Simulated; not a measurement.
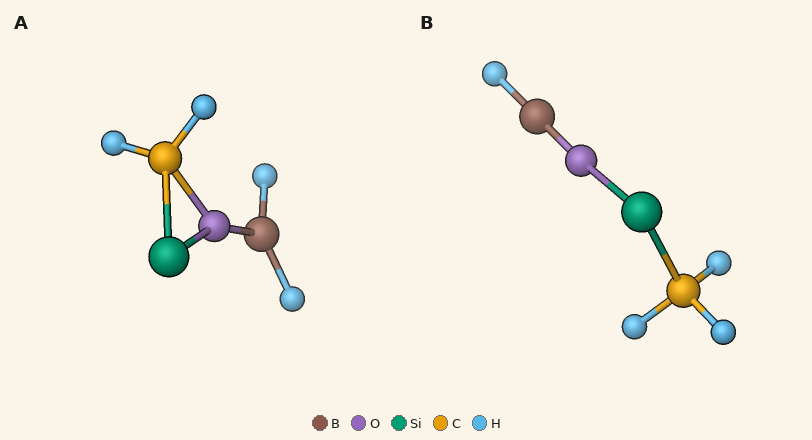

2 stationary structures of one formula. State: charge +1, singlet. Geometries: PBE0-D4/def2-TZVP. Electronic energies: RHF-CCSD(T) (frozen core)/def2-TZVPP, without zero-point energy. No frequency run is at hand to confirm each as a minimum. Each is one conformer, not always the lowest.

Question: Which structure is the most stable?

Answer: B is lowest (Cs); A lies 167.4 kJ/mol above it (Cs).

Give E(B) − E(A) in kJ/mol at these levels too: PBE0-D4/def2-TZVPP; ωB97M-V/def2-TZVPP; r2SCAN-D4/def2-TZVPP; B3LYP-D4/def2-TZVPP; PBE-D4/def2-TZVPP; PBE0-D4/def2-TZVP; RHF-CCSD(T) (frozen core)/def2-TZVPP.

```csv
level,E(B) − E(A) (kJ/mol)
PBE0-D4/def2-TZVPP,−165.8
ωB97M-V/def2-TZVPP,−169.4
r2SCAN-D4/def2-TZVPP,−171.5
B3LYP-D4/def2-TZVPP,−173.0
PBE-D4/def2-TZVPP,−169.2
PBE0-D4/def2-TZVP,−165.2
RHF-CCSD(T) (frozen core)/def2-TZVPP,−167.4
```

Time and hardware: 14 timed runs behind this (inputs of 8 atoms) needed 1.6 to 93 s of wall time each (median 3 s), on 2 threads of Arm Neoverse V2. The hosts were shared, so the times are rough. The program was a development build.
